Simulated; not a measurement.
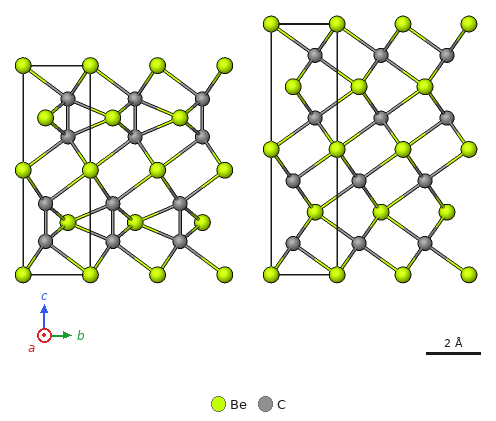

Two geometries of a crystal of BeC (a generated structure, set up in P6_3/mmc) (coarse preliminary run), drawn at one scale. One is the start of a relaxation, the other its converged end. Style: ball-and-stick. Shown: the cell of the calculation, repeated 1 × 3 × 1 with one cell outlined, along the a axis.

The calculation used DFT PBE, scalar-relativistic, plane waves, PAW. (plane-wave cutoff 420 eV; k-point mesh 6 × 6 × 2; occupations gaussian; smearing width 0.1 eV; no spin polarisation; cell and atoms relaxed; force threshold 0.04 eV/Å; at most 70 steps)

Which geometry has the lower energy?

The left one is the relaxed one. The largest moves relative to the cell, 0.27 Å, are those of C atoms. Be stays in place. Cell: a = b 2.845 → 2.901 Å (+2.0 %), c 9.375 → 7.821 Å (−16.6 %). Volume −13.3 %. Among the contacts that change: C–C 2.344 → 1.414 Å, Be–C 2.018 → 1.818 Å, Be–C 2.018 → 2.089 Å. New near contacts form: C–C (2.34 → 1.41 Å). Among the angles between lasting bonds that change: Be–C–Be 89.7° → 105.9°, C–Be–C 89.7° → 105.9°, Be–C–Be 180.0° → 166.2°. The space group stays P6_3/mmc (No. 194). Over 7 accepted moves (9 points after the start) the energy falls by 847 meV per atom. The largest force component goes from 1.5 to 0.0013 eV/Å. The pressure goes from −19.69 to −0.05 GPa. The line search rejected the trial step at point 4 of the run, counted from 0. At 1 point the geometry stayed and the basis and grid were re-selected for the new cell (energy shift of 0.5 meV per atom at most each time). Cost: 15 s on 1 thread of Arm Neoverse V1, with other jobs on the host, peak memory 0.31 GiB.
